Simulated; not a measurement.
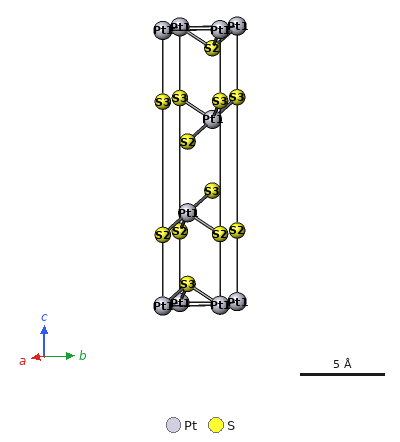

*The structure as given in the input (ball-and-stick view of the cell 3 times as large as that of the calculation, set on its symmetry axes, seen at an oblique angle; atoms are numbered from 1 in the order of the input).*

**Single-point calculation, with input and output: PtS₂**

PtS₂ (R-3m, 3 atoms in the cell), set up with DFT, SCAN, plane waves, PAW.

The structure was built on a prototype by a generator. The geometry comes from this level: r2scan-rvv10.

Input
```yaml
crystal:
  lattice:
    - [1.7644429029, 1.018701585, 5.5230462153]
    - [-1.7644429029, 1.018701585, 5.5230462153]
    - [0.0, -2.0374031699, 5.5230462153]
  atoms:
    - { symbol: Pt, position: [0.0, 0.0, 0.0] }
    - { symbol: S, position: [0.2583047871, 0.2583047871, 0.2583047871] }
    - { symbol: S, position: [0.7416952129, 0.7416952129, 0.7416952129] }
kpoints:
  mp_grid: { grid: [6, 6, 6] }
hamiltonian:
  xc: scan
scf:
  occupations: { method: fixed }
  n_extra_bands: 4
output:
  forces: true
  stress: true
  eigenvalues: true
```

Launched with:
```bash
dft run input.yaml --threads 4 --pin off --max-ram 3686MiB --backend cpu --events-out ev --progress --plain --runs-dir out
```

Log
```
Error: YAML parse error: error: line 13 column 7: hamiltonian.xc: unknown variant `scan`, expected one of `lda`, `lda-pw`, `pw92`, `pbe`, `pbesol`, `rpbe`, `revpbe`, `blyp`, `pbe0`, `revpbe0`, `b3lyp`, `b3lyp5`, `hse06`, `wpbeh`, `hiss`, `lc_wpbe`, `cam_b3lyp`, `hf`, `r2scan`, `r2scanh`, `r2scan0`, `r2scan50`
  --> <input>:13:7
   |
11 |   mp_grid: { grid: [6, 6, 6] }
12 | hamiltonian:
13 |   xc: scan
   |       ^ hamiltonian.xc: unknown variant `scan`, expected one of `lda`, `lda-pw`, `pw92`, `pbe`, `pbesol`, `rpbe`, `revpbe`, `blyp`, `pbe0`, `revpbe0`, `b3lyp`, `b3lyp5`, `hse06`, `wpbeh`, `hiss`, `lc_wpbe`, `cam_b3lyp`, `hf`, `r2scan`, `r2scanh`, `r2scan0`, `r2scan50`
14 | scf:
15 |   occupations: { method: fixed }
   |
```

Outcome

| quantity | value |
| --- | --- |
| outcome | refused by the program |
| space group (tolerance 0.01 Å) | R-3m (166) |
| hardware | 4 CPU threads, shared host |

Some settings of this run were drawn to be unusual or wrong. The program refused the input: “YAML parse error: error: line 13 column 7: hamiltonian.xc: unknown variant `scan`, expected one of `lda`, `lda-pw`, `pw92`, `pbe`, `pbesol`, `rpbe`, `revpbe`, `blyp`, `pbe0`, `revpbe0`, `b3lyp`, `b3lyp5`, `hse06`, `wpbeh`, `hiss`, `lc_wpbe`, `cam_b3lyp`, `hf`, `r2scan`, `r2scanh`, `r2scan0`, `r2scan50` --> …”

Timing: the run behind this (3 atoms in its input) lasted 0.04 s of wall time on 4 threads (processor not recorded). The program was a development build.
